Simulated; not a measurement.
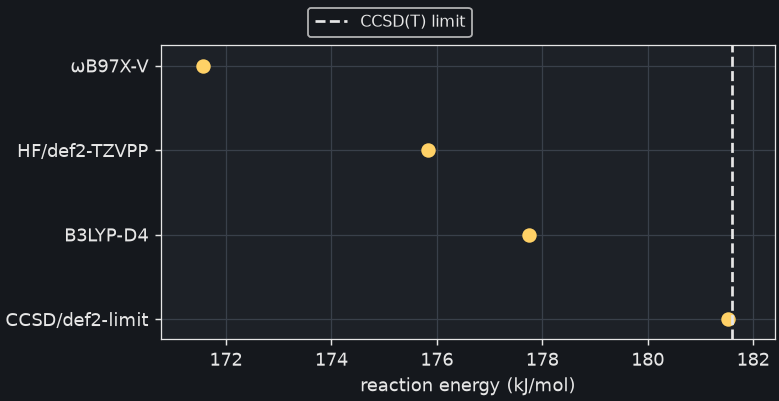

Electronic reaction energy of C₂H₄BFO (OC1CB1F) → C₂H₄BFO (OC1(F)BC1) (SMILES in brackets) at several levels (functionals in def2-TZVPP unless a basis is named), isolated molecules at PBE0-D4 triple-zeta geometries, minima by their frequencies, no zero-point or thermal terms. The line is frozen-core CCSD(T) at the basis limit (MP2 extrapolated from triple and quadruple zeta, plus CCSD(T) less MP2 in a smaller set).

Question: What do zero-point energy and temperature add?

Answer: Zero-point change −6.9 kJ/mol; at 298.15 K and 1 bar the CCSD(T) limit plus thermal terms gives an enthalpy of reaction of 174.2 and a free energy of 176.3 kJ/mol (harmonic PBE0-D4 modes, ideal gas).

Question: Give the values.

Answer:
```csv
level,kJ/mol,less CCSD(T) limit
ωB97X-V,171.6,−10.0
HF/def2-TZVPP,175.8,−5.8
B3LYP-D4,177.7,−3.9
CCSD/def2-limit,181.5,−0.1
CCSD(T) limit,181.6,0.0
```
